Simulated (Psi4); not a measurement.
**Excited-state calculation, with input and output: SiH2Cl2**

- system: SiH2Cl2
- method: TDA (BHLYP)/def2-TZVP, RKS (Psi4 1.11)

The geometry comes from this level: PBE0-D4/def2-TZVP.

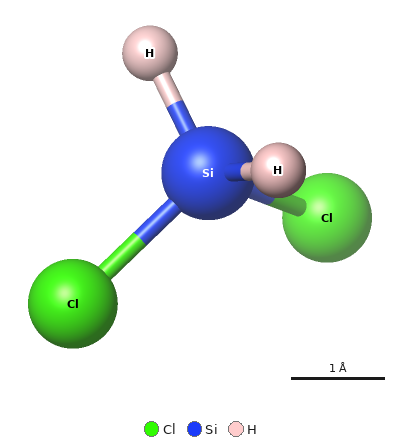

Fig. 1: The input geometry (ball-and-stick view, seen at a tilt). Bond lengths as drawn: Cl–Si 2.04 Å and H–Si 1.48 Å.

Results in brief:

```tsv
quantity	value
outcome	converged
total energy	−1211.231596 hartree
basis functions	123
HOMO	−10.37 eV
LUMO	1.05 eV
dipole moment	1.24 D
lowest excitation	8.14 eV
hardware	1 thread of AMD EPYC (Zen 3), 64 GiB of memory available, shared host
wall time	3.5 min
peak memory	0.82 GiB
```

Input (calc.inp):
```python
memory 1600 MB

molecule {
  Cl    -1.036100    -0.393400     1.609300
  Si     0.136800    -0.071700    -0.028900
  Cl    -0.799200     1.196800    -1.324000
  H      0.352000    -1.362200    -0.711200
  H      1.396500     0.556600     0.413400
  units angstrom
  symmetry c1
}

set basis def2-TZVP
set puream true
set scf_type pk
set dft_radial_points 99
set dft_spherical_points 590
set save_jk true

from psi4.driver.procrouting.response.scf_response import tdscf_excitations
energy_value, wavefunction = energy("bhhlyp", return_wfn=True)
states = tdscf_excitations(wavefunction, states=12, tda=True)
```

Launched with:
```bash
psi4 -n 1 calc.inp calc.out
```

What the program printed:
```
Psi4 1.11 release

   => Loading Basis Set <=

    Name: DEF2-TZVP
    Role: ORBITAL
    Keyword: BASIS

         ---------------------------------------------------------
                                   SCF
                              RKS Reference
                        1 Threads,   1525 MiB Core
         ---------------------------------------------------------

  ==> Geometry <==

    Molecular point group: c1
    Full point group: C1

    Geometry (in Angstrom), charge = 0, multiplicity = 1:

       Center              X                  Y                   Z               Mass
    ------------   -----------------  -----------------  -----------------  -----------------
         CL          -0.449802147562    -0.646337610799     1.520558629271    34.968852682000
         SI           0.723097852438    -0.324637610799    -0.117641370729    27.976926534650
         CL          -0.212902147562     0.943862389201    -1.412741370729    34.968852682000
         H            0.938297852438    -1.615137610799    -0.799941370729     1.007825032230
         H            1.982797852438     0.303662389201     0.324658629271     1.007825032230

  Running in c1 symmetry.

  Rotational constants: A =      0.47199  B =      0.08485  C =      0.07384 [cm^-1]
  Rotational constants: A =  14149.76769  B =   2543.71561  C =   2213.57312 [MHz]
  Nuclear repulsion =  191.963420987880852

  Charge       = 0
  Multiplicity = 1
  Electrons    = 50
  Nalpha       = 25
  Nbeta        = 25

  ==> Algorithm <==

  SCF Algorithm Type is PK.
  DIIS enabled.
  MOM disabled.
  Fractional occupation disabled.
  Guess Type is SAD.
  Energy threshold   = 1.00e-06
  Density threshold  = 1.00e-06
  Integral threshold = 1.00e-12

  ==> Primary Basis <==

  Basis Set: DEF2-TZVP
    Blend: DEF2-TZVP
    Number of shells: 47
    Number of basis functions: 123
    Number of Cartesian functions: 138
    Spherical Harmonics?: true
    Max angular momentum: 3

  ==> DFT Potential <==

   => LibXC <=

    Version 7.1.2

   => Composite Functional: BHANDHLYP <=

    BHandHLYP Hyb-GGA Exchange-Correlation Functional

    Defined through Gaussian implementation.

    Deriv               =              1
    GGA                 =           TRUE
    Meta                =          FALSE

    Exchange Hybrid     =           TRUE
    MP2 Hybrid          =          FALSE

   => Exchange Functionals <=

    0.5000         Becke 88

   => Exact (HF) Exchange <=

    0.5000               HF

   => Correlation Functionals <=

    1.0000   Lee, Yang & Parr

   => LibXC Density Thresholds  <==

    XC_HYB_GGA_XC_BHANDHLYP:  1.00E-15

   => Molecular Quadrature <=

    Radial Scheme          =       TREUTLER
    Pruning Scheme         =           NONE
    Nuclear Scheme         =       TREUTLER

    Blocking Scheme        =         OCTREE
    BS radius alpha        =              1
    Pruning alpha          =              1
    Radial Points          =             99
    Spherical Points       =            590
    Total Points           =         276523
    Total Blocks           =           2080
    Max Points             =            256
    Max Functions          =            116
    Weights Tolerance      =       1.00E-15

  ==> Integral Setup <==

  Using in-core PK algorithm.
   Calculation information:
      Number of atoms:                   5
      Number of AO shells:              47
      Number of primitives:             93
      Number of atomic orbitals:       138
      Number of basis functions:       123

      Integral cutoff                 1.00e-12
      Number of threads:                 1

  Performing in-core PK
  Using 58163502 doubles for integral storage.
  We computed 536253 shell quartets total.
  Whereas there are 636756 unique shell quartets.

  ==> DiskJK: Disk-Based J/K Matrices <==

    J tasked:                  Yes
    K tasked:                  Yes
    wK tasked:                  No
    Memory [MiB]:             1029
    Schwarz Cutoff:          1E-12

  Cached 14.3% of DFT collocation blocks in 0.103 [GiB].

  Minimum eigenvalue in the overlap matrix is 5.2568819099E-03.
  Reciprocal condition number of the overlap matrix is 1.1183957990E-03.
    Using symmetric orthogonalization.

  ==> Pre-Iterations <==

  SCF Guess: Superposition of Atomic Densities via on-the-fly atomic UHF (no occupation information).

   -------------------------
    Irrep   Nso     Nmo
   -------------------------
     A        123     123
   -------------------------
    Total     123     123
   -------------------------

  ==> Iterations <==

                        Total Energy        Delta E     RMS |[F,P]|

   @RKS iter SAD: -1211.01439889296557   -1.21101e+03   0.00000e+00
   @RKS iter   1: -1211.20149047894756   -1.87092e-01   2.99788e-03 DIIS/ADIIS
   @RKS iter   2: -1211.22294396811208   -2.14535e-02   1.51675e-03 DIIS/ADIIS
   @RKS iter   3: -1211.23144710488737   -8.50314e-03   1.41619e-04 DIIS/ADIIS
   @RKS iter   4: -1211.23158412231737   -1.37017e-04   3.56517e-05 DIIS
   @RKS iter   5: -1211.23159414808470   -1.00258e-05   1.30338e-05 DIIS
   @RKS iter   6: -1211.23159551969661   -1.37161e-06   2.33951e-06 DIIS
   @RKS iter   7: -1211.23159557558233   -5.58857e-08   6.32410e-07 DIIS
  Energy and wave function converged.

  ==> Post-Iterations <==

   Electrons on quadrature grid:
      Ntotal   =   49.9999992536 ; deviation = -7.464e-07

    Orbital Energies [Eh]
    ---------------------

    Doubly Occupied:

       1A   -102.801017     2A   -102.801010     3A    -67.217023
       4A     -9.889934     5A     -9.889926     6A     -7.538870
       7A     -7.538862     8A     -7.535511     9A     -7.535504
      10A     -7.535347    11A     -7.535339    12A     -5.676909
      13A     -3.942257    14A     -3.940904    15A     -3.939013
      16A     -0.966637    17A     -0.941323    18A     -0.628651
      19A     -0.479653    20A     -0.477552    21A     -0.476805
      22A     -0.407966    23A     -0.405117    24A     -0.392531
      25A     -0.381003

    Virtual:

      26A      0.038508    27A      0.039000    28A      0.071949
      29A      0.097142    30A      0.172859    31A      0.178792
      32A      0.191374    33A      0.196937    34A      0.221186
      35A      0.243682    36A      0.252003    37A      0.286846
      38A      0.322302    39A      0.368036    40A      0.392451
      41A      0.409193    42A      0.413344    43A      0.414930
      44A      0.447792    45A      0.459603    46A      0.493283
      47A      0.493367    48A      0.574581    49A      0.586781
      50A      0.631403    51A      0.637897    52A      0.659768
      53A      0.664117    54A      0.689789    55A      0.694116
      56A      0.762416    57A      0.982604    58A      1.000174
      59A      1.003529    60A      1.016103    61A      1.068147
      62A      1.073339    63A      1.098246    64A      1.158398
      65A      1.200104    66A      1.259484    67A      1.285716
      68A      1.292547    69A      1.322133    70A      1.371599
      71A      1.400230    72A      1.524791    73A      1.621577
      74A      1.814286    75A      1.824189    76A      1.870547
      77A      1.871332    78A      1.880398    79A      1.890670
      80A      1.920914    81A      1.936405    82A      1.955550
      83A      1.997455    84A      2.043386    85A      2.069987
      86A      2.074835    87A      2.092584    88A      2.178368
      89A      2.181931    90A      2.182374    91A      2.195899
      92A      2.236233    93A      2.243744    94A      2.296594
      95A      2.305065    96A      2.305977    97A      2.314876
      98A      2.344805    99A      2.354753   100A      2.365433
     101A      2.414620   102A      2.436055   103A      2.454887
     104A      2.571934   105A      2.591547   106A      2.684306
     107A      2.692461   108A      2.720631   109A      2.931866
     110A      2.966612   111A      3.063948   112A      6.308353
     113A      6.356403   114A      6.438681   115A     10.642727
     116A     10.963876   117A     10.979636   118A     10.994758
     119A     11.023808   120A     11.318221   121A     11.619800
     122A     24.970050   123A     25.209399

    Final Occupation by Irrep:
              A
    DOCC [    25 ]
    NA   [    25 ]
    NB   [    25 ]

  @RKS Final Energy: -1211.23159557558233

   => Energetics <=

    Nuclear Repulsion Energy =            191.9634209878808520
    One-Electron Energy =               -2055.9579267384333434
    Two-Electron Energy =                 692.9076467420838981
    DFT Exchange-Correlation Energy =     -40.1447365671137462
    Empirical Dispersion Energy =           0.0000000000000000
    VV10 Nonlocal Energy =                  0.0000000000000000
    Total Energy =                      -1211.2315955755823325

Computation Completed

Properties will be evaluated at   0.000000,   0.000000,   0.000000 [a0]

Properties computed using the SCF density matrix

 Multipole Moments:

 ------------------------------------------------------------------------------------
     Multipole            Electronic (a.u.)      Nuclear  (a.u.)        Total (a.u.)
 ------------------------------------------------------------------------------------

 L = 1.  Multiply by 2.5417464519 to convert [e a0] to [Debye]
 Dipole X            :         -2.9196774            3.3608640            0.4411865
 Dipole Y            :          1.3109127           -1.5089095           -0.1979968
 Dipole Z            :          0.4749638           -0.5468273           -0.0718635
 Magnitude           :                                                    0.4888892

 ------------------------------------------------------------------------------------

	total time  =         17 seconds =       0.28 minutes

******************************************************************************************
**********                               WARNING                                **********
**********       The names of excited state variables changed between 1.5       **********
**********     and 1.6. For a quick solution, remove the symmetry specifier     **********
**********   from the variable name. For full details, see 'Notes on Psivars'   **********
**********                        in the documentation.                         **********
******************************************************************************************

         ---------------------------------------------------------
                         TDSCF excitation energies
         ---------------------------------------------------------

  ==> Options <==

     Residual threshold  : 1.0000e-04
     Initial guess       : denominators
     Reference           : RHF
     Solver type         : TDA (Davidson)

  ==> Requested Excitations <==

      12 singlet states with A symmetry

  ==> Seeking the lowest 12 singlet states with A symmetry

                         Generalized Davidson Solver

  ==> Options <==

    Max number of iterations        = 60
    Eigenvector tolerance           = 1.0000e-04
    Max number of expansion vectors = 2400

  => Iterations <=
                           Max[D[value]]     Max[|R|]   # vectors
  DavidsonSolver iter   1:   3.76749e-01  6.51585e-02     48
  DavidsonSolver iter   2:   5.74559e-03  1.88395e-02     60
  DavidsonSolver iter   3:   3.24716e-04  5.87009e-03     72
  DavidsonSolver iter   4:   1.68408e-05  1.41603e-03     84
  DavidsonSolver iter   5:   1.55158e-06  3.02165e-04     96
  DavidsonSolver iter   6:   9.08414e-08  1.06397e-04    100
  DavidsonSolver iter   7:   4.72871e-09  7.18182e-05    101      Converged

******************************************************************************************
**********                               WARNING                                **********
**********  Length-gauge rotatory strengths are **NOT** gauge-origin invariant  **********
******************************************************************************************

                                    Excitation Energy         Total Energy        Oscillator Strength             Rotatory Strength
     #   Sym: GS->ES (Trans)        au              eV              au          au (length)    au (velocity)    au (length)    au (velocity)
    ---- -------------------- --------------- --------------- --------------- --------------- --------------- --------------- ---------------
     1        A->A (1 A)       0.29913         8.13962        -1210.93247      0.0107          0.0284         -0.0000         -0.0000
     2        A->A (1 A)       0.30294         8.24335        -1210.92866      0.0000          0.0000          0.0000         -0.0000
     3        A->A (1 A)       0.31542         8.58302        -1210.91618      0.0206          0.0262          0.0000          0.0000
     4        A->A (1 A)       0.32399         8.81611        -1210.90761      0.0000          0.0000          0.0000          0.0000
     5        A->A (1 A)       0.32504         8.84477        -1210.90656      0.0413          0.0384          0.0000          0.0000
     6        A->A (1 A)       0.33297         9.06057        -1210.89863      0.0235          0.0486          0.0000          0.0000
     7        A->A (1 A)       0.33552         9.12993        -1210.89608      0.0491          0.0588          0.0000          0.0000
     8        A->A (1 A)       0.34748         9.45553        -1210.88411      0.1227          0.0625         -0.0000         -0.0000
     9        A->A (1 A)       0.35353         9.61994        -1210.87807      0.0780          0.0726         -0.0000         -0.0000
     10       A->A (1 A)       0.36531         9.94051        -1210.86629      0.0094          0.0092         -0.0000         -0.0000
     11       A->A (1 A)       0.37031         10.07675       -1210.86128      0.0233          0.0088         -0.0000         -0.0000
     12       A->A (1 A)       0.37075         10.08851       -1210.86085      0.0000          0.0000          0.0000          0.0000

Contributing excitations
Only contributions with abs(coeff) > 1.00e-01 will be printed:

Excited State    1 (1 A):   0.29913 au   152.32 nm f = 0.0107
  Sums of squares: Xssq =  1.000000e+00
     23a  ->  27a     0.107898 ( 1.164%)
     25a  ->  26a     0.978772 (95.799%)

Excited State    2 (1 A):   0.30294 au   150.41 nm f = 0.0000
  Sums of squares: Xssq =  1.000000e+00
     23a  ->  26a    -0.194214 ( 3.772%)
     25a  ->  27a    -0.959950 (92.150%)

Excited State    3 (1 A):   0.31542 au   144.45 nm f = 0.0206
  Sums of squares: Xssq =  1.000000e+00
     22a  ->  27a    -0.483667 (23.393%)
     24a  ->  26a    -0.823280 (67.779%)
     24a  ->  28a    -0.214906 ( 4.618%)
     24a  ->  30a     0.103937 ( 1.080%)

Excited State    4 (1 A):   0.32399 au   140.63 nm f = 0.0000
  Sums of squares: Xssq =  1.000000e+00
     23a  ->  26a    -0.952618 (90.748%)
     23a  ->  28a    -0.104406 ( 1.090%)
     23a  ->  30a     0.150648 ( 2.269%)
     25a  ->  27a     0.202893 ( 4.117%)

Excited State    5 (1 A):   0.32504 au   140.18 nm f = 0.0413
  Sums of squares: Xssq =  1.000000e+00
     21a  ->  26a     0.126484 ( 1.600%)
     22a  ->  26a     0.307554 ( 9.459%)
     22a  ->  28a     0.146903 ( 2.158%)
     24a  ->  27a     0.900120 (81.022%)
     24a  ->  33a    -0.107179 ( 1.149%)
     25a  ->  29a    -0.158983 ( 2.528%)

Excited State    6 (1 A):   0.33297 au   136.84 nm f = 0.0235
  Sums of squares: Xssq =  1.000000e+00
     22a  ->  26a    -0.924990 (85.561%)
     22a  ->  30a     0.117214 ( 1.374%)
     24a  ->  27a     0.321384 (10.329%)

Excited State    7 (1 A):   0.33552 au   135.80 nm f = 0.0491
  Sums of squares: Xssq =  1.000000e+00
     23a  ->  27a    -0.938840 (88.142%)
     23a  ->  33a     0.103243 ( 1.066%)
     25a  ->  26a     0.113713 ( 1.293%)
     25a  ->  28a    -0.257597 ( 6.636%)

Excited State    8 (1 A):   0.34748 au   131.12 nm f = 0.1227
  Sums of squares: Xssq =  1.000000e+00
     19a  ->  26a    -0.162685 ( 2.647%)
     22a  ->  27a    -0.758405 (57.518%)
     23a  ->  29a     0.298873 ( 8.933%)
     24a  ->  26a     0.480769 (23.114%)
     24a  ->  28a    -0.208691 ( 4.355%)

Excited State    9 (1 A):   0.35353 au   128.88 nm f = 0.0780
  Sums of squares: Xssq =  1.000000e+00
     23a  ->  27a    -0.265055 ( 7.025%)
     25a  ->  28a     0.938463 (88.071%)

Excited State   10 (1 A):   0.36531 au   124.73 nm f = 0.0094
  Sums of squares: Xssq =  1.000000e+00
     21a  ->  27a    -0.143308 ( 2.054%)
     22a  ->  27a     0.287561 ( 8.269%)
     24a  ->  28a    -0.920817 (84.790%)

Excited State   11 (1 A):   0.37031 au   123.04 nm f = 0.0233
  Sums of squares: Xssq =  1.000000e+00
     19a  ->  27a    -0.217485 ( 4.730%)
     22a  ->  28a     0.590737 (34.897%)
     24a  ->  27a    -0.180633 ( 3.263%)
     25a  ->  29a    -0.722045 (52.135%)

Excited State   12 (1 A):   0.37075 au   122.90 nm f = 0.0000
  Sums of squares: Xssq =  1.000000e+00
     20a  ->  27a    -0.119500 ( 1.428%)
     22a  ->  34a     0.112082 ( 1.256%)
     23a  ->  28a    -0.329701 (10.870%)
     24a  ->  29a     0.914245 (83.584%)

******************************************************************************************
**********                               WARNING                                **********
**********       The names of excited state variables changed between 1.5       **********
**********     and 1.6. For a quick solution, remove the symmetry specifier     **********
**********   from the variable name. For full details, see 'Notes on Psivars'   **********
**********                        in the documentation.                         **********
******************************************************************************************

    Psi4 run time: 0:03:26.74
```

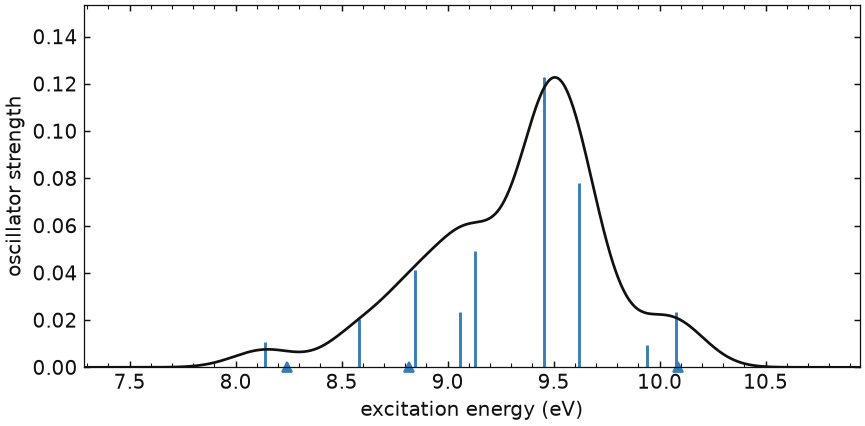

Fig. 2: Computed excitations as sticks (degenerate states added up, dark ones marked on the axis), with a Gaussian envelope of 0.35 eV full width at half maximum, scaled to the tallest. Of the 12 states the lowest lies at 8.14 eV (f = 0.011); the strongest line is at 9.46 eV, or 131 nm (f = 0.123).

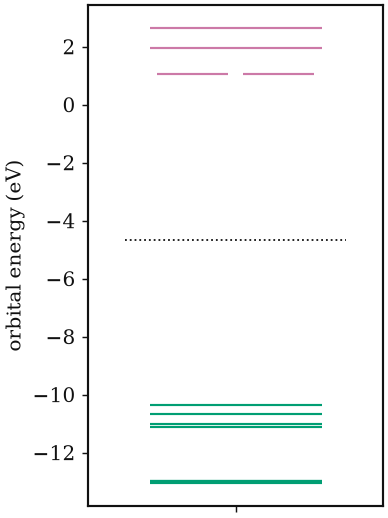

Fig. 3: Orbital energies near the frontier; the dotted line parts filled from empty levels, and levels within 0.02 eV of each other stand side by side. Highest filled −10.37 eV, lowest empty 1.05 eV, 11.42 eV apart.
